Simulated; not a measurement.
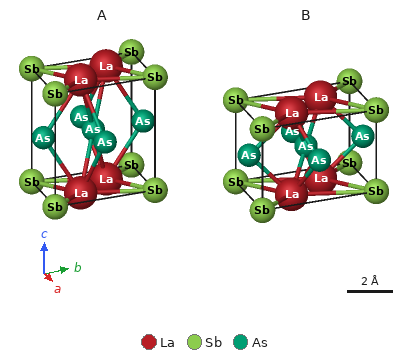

Two geometries of a crystal of La₂SbAs₃ (a generated structure, set up in P6/mmm) (coarse preliminary run), drawn at one scale. One is the start of a relaxation, the other its converged end. The picture is a ball-and-stick view of the cell of the calculation, seen slightly off an axis.

These are results of an electronic-structure code, DFT PBE, scalar-relativistic, plane waves, PAW, not measurements. Set-up: plane-wave cutoff 420 eV; k-point mesh 3 × 3 × 4; occupations gaussian; smearing width 0.1 eV; no spin polarisation; cell and atoms relaxed; force threshold 0.04 eV/Å; at most 70 steps.

### Which geometry has the lower energy?

Structure A is the relaxed one. The energy falls by 3.971 eV per cell of the calculation in 14 accepted moves (16 points after the start). All forces vanish by symmetry, so only the cell relaxes. The pressure goes from 21.35 to 0.02 GPa. The SCF was repeated twice at an unchanged geometry on a basis and grid sized afresh for the cell, which shifted the energy by 0.245 eV per cell of the calculation at most. No atom moves by more than 0.005 Å relative to the cell. The volume changes by +6.8 %, with a = b 6.770 → 5.938 Å (−12.3 %), c 3.760 → 5.222 Å (+38.9 %). Among the contacts that change: La–La 3.909 → 3.428 Å, La–Sb 3.909 → 3.428 Å, As–As 3.385 → 2.969 Å, As–La 2.712 → 3.123 Å. Among the angles between lasting bonds that change: La–As–La 92.2° → 66.6°, La–As–La 87.8° → 113.4°. The space group stays P6/mmm (No. 191). Cost: 110 s on 1 thread of Intel(R) Xeon(R) Platinum 8375C CPU @ 2.90GHz (Ice Lake), on a shared host, peak memory 0.56 GiB.

Limits of the set-up: the k-point mesh is coarse for a cell with partly filled bands.
